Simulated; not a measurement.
# Calculations on SnH4ClF

Part 1: Relaxation

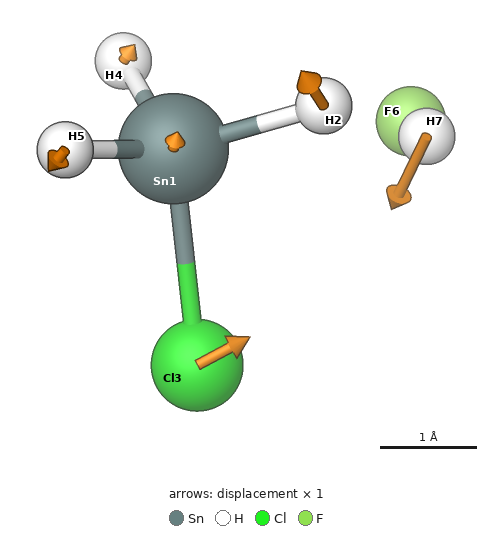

A relaxation of SnH₄ClF. The starting structure is drawn; orange arrows show the displacements, at their true length. The two geometries are superimposed by the best rigid fit.

Style: ball-and-stick. Shown at a tilt.

The run was meant to prepare an end point of a later path (reaction) calculation, from a guessed geometry; whether the relaxed structure still is that end point isn't judged here.

All numbers below come from RKS B3LYP-D4/def2-SVP. Settings: no spin polarisation; force threshold 0.03 eV/Å; at most 50 steps.

**What did the optimiser do to the structure, and how much energy did it gain?**

H7 moves most after the best rigid fit: 1.11 Å. By element the largest moves are H 1.11 Å, Cl 0.64 Å, Sn 0.24 Å, F 0.12 Å. Among the contacts that change: Sn1–Cl3 2.372 → 2.417 Å, Sn1–H2 1.735 → 1.706 Å, F6–H7 0.926 → 0.939 Å. Among the angles between lasting bonds that change: Cl3–Sn1–H5 106.4° → 102.7°, H2–Sn1–H5 109.7° → 112.3°, Cl3–Sn1–H4 108.2° → 106.2°. After 15 accepted moves (17 points after the start) the energy has fallen by 0.287 eV. The largest force component goes from 0.22 to 0.006 eV/Å. The line search rejected the trial steps at points 2, 7 of the run, counted from 0. Cost: 58 s on 1 thread of Arm Neoverse V2, on a shared host, peak memory 0.16 GiB.

Part 2: Relaxation

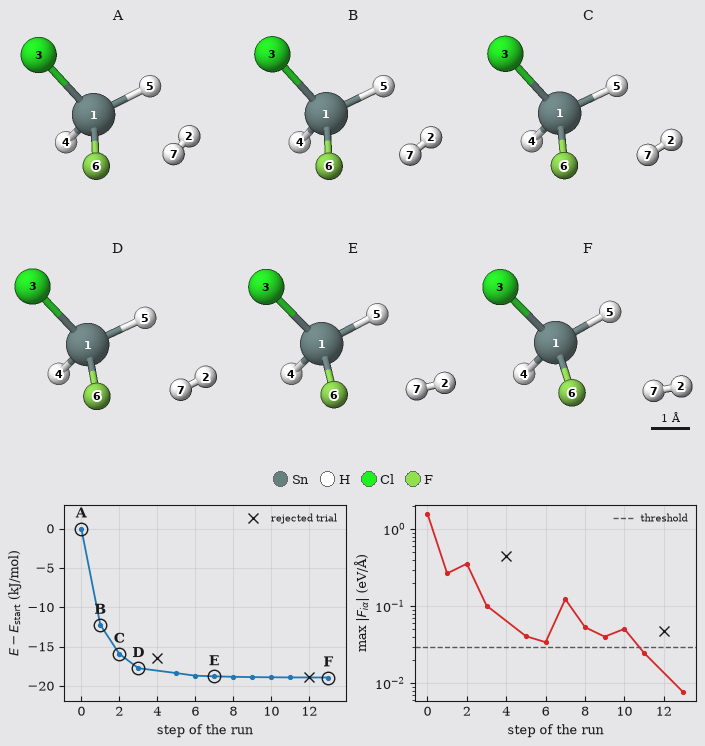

Frames of a relaxation of SnH$_{4}$ClF, marked on the history of the run. Style: ball-and-stick. Shown from a free direction.

The run was meant to prepare an end point of a later path (reaction) calculation, from a guessed geometry; whether the relaxed structure still is that end point isn't judged here.

The calculation used an electronic-structure code, RKS B3LYP-D4/def2-SVP.

Input
```yaml
crystal:
  periodic: [false, false, false]
  atoms:
    - { symbol: Sn, position_ang: [0.232967, 0.449141, -0.413377] }
    - { symbol: H, position_ang: [-0.027987, -0.183071, 2.456869] }
    - { symbol: Cl, position_ang: [2.16549, -0.225845, -1.582518] }
    - { symbol: H, position_ang: [-0.764131, 1.380661, -1.445927] }
    - { symbol: H, position_ang: [-0.428094, -0.942155, 0.315442] }
    - { symbol: F, position_ang: [0.88796, 1.689917, 0.876305] }
    - { symbol: H, position_ang: [0.304395, 0.450853, 2.499406] }
basis:
  gaussian: { orbitals: def2-SVP }
hamiltonian:
  xc: b3lyp
  dispersion: d4
relax:
  f_tol: 0.03
  max_steps: 50
```

Command:
```bash
dft run input.yaml --threads 1 --pin off --max-ram 2048MiB --backend cpu --events-out ev --progress --plain --runs-dir out
```

### Describe the path.

The largest move after the best rigid fit is that of H2, 1.00 Å. Largest moves by element: H 1.00 Å, Sn 0.33 Å, F 0.29 Å, Cl 0.23 Å. Among the contacts that change: H2–H7 0.717 → 0.762 Å, Sn1–F6 1.906 → 1.949 Å. Bond angles that change, for instance: H5–Sn1–F6 112.1° → 106.2°, H4–Sn1–H5 118.5° → 120.8°. After 11 accepted moves (13 points after the start) the energy has fallen by 18.9 kJ/mol. Largest force component: 1.6 eV/Å at the start, 0.0076 eV/Å at the end. The line search rejected the trial steps at points 4, 12 of the run, counted from 0. The forces were under the threshold at step 11 (counted from 0), but the run went on from there. Cost: 46 s on 1 thread of Arm Neoverse V2, with other jobs on the host, peak memory 0.16 GiB. From step 0 to 1: H2 moves most (0.20 Å), energy −12.2 kJ/mol. From step 1 to 2: H2 moves most (0.19 Å), energy −3.69 kJ/mol. From step 2 to 3: H2 moves most (0.20 Å), energy −1.82 kJ/mol. From step 3 to 7: H2 moves most (0.27 Å), energy −1.04 kJ/mol. From step 7 to 13: H2 moves most (0.17 Å), energy −0.15 kJ/mol.

| step | E − E(0), kJ/mol | largest force component, eV/Å | note |
| --- | --- | --- | --- |
| 0 | 0.00 | 1.5906 |  |
| 1 | -12.24 | 0.2669 |  |
| 2 | -15.93 | 0.3568 |  |
| 3 | -17.75 | 0.1020 |  |
| 4 | -16.41 | 0.4531 | rejected |
| 5 | -18.38 | 0.0409 |  |
| 6 | -18.71 | 0.0342 |  |
| 7 | -18.79 | 0.1237 |  |
| 8 | -18.85 | 0.0536 |  |
| 9 | -18.89 | 0.0403 |  |
| 10 | -18.91 | 0.0509 |  |
| 11 | -18.93 | 0.0248 |  |
| 12 | -18.91 | 0.0485 | rejected |
| 13 | -18.94 | 0.0076 |  |

Part 3: Path

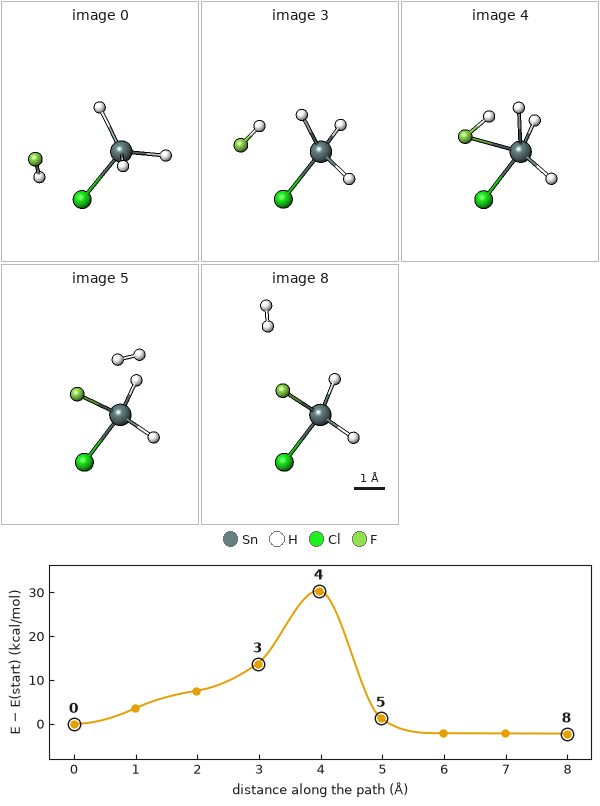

NEB run on SnH4ClF. Images are numbered from 0 (start) to 8 (end). A ball-and-stick model, seen from a free direction.

These are results of RKS B3LYP-D4/def2-SVP, not measurements. Run with 7 movable images; climbing image; force threshold 0.03 eV/Å; iteration limit 60; starting path through a guess of the saddle point.

> Describe the mechanism and the energy profile.

Breaking: F–H (0.94 → 2.31 Å), H–Sn (1.71 → 4.20 Å). Forming: H–H (3.20 → 0.76 Å), F–Sn (3.10 → 1.95 Å). Forward barrier 30.4 kcal/mol, backward barrier 32.6 kcal/mol, with image 4 at the top; the reaction energy is −2.2 kcal/mol. The band is converged. At the top, the vibrational analysis gives one imaginary mode (1010i cm⁻¹), as a transition state must have.
